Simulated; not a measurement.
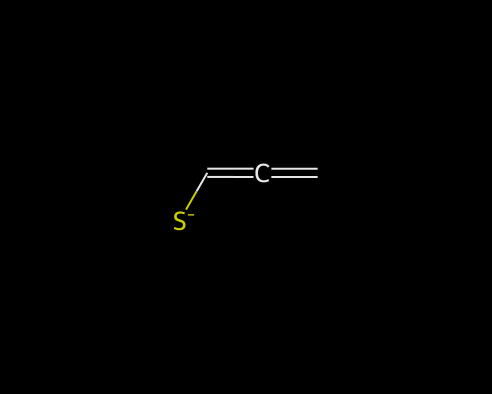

(Drawn from a calculation with the program.)

Skeletal drawing of a molecule. The species has charge −1 and is a spin singlet.

Transcribe the drawing into SMILES.

C=C=C[S-]

What is the molecular formula?

C3H3S, charge -1.

An optimisation with PBE0-D4/def2-TZVPD gave a structure of which point group?

Cs.

Cost: a run of the PBE0-D4/def2-TZVPD relaxation behind this (7 atoms in its input) needed 35 s on 2 threads of Intel Xeon Platinum 8175M. The host was shared, and the program was a development build.
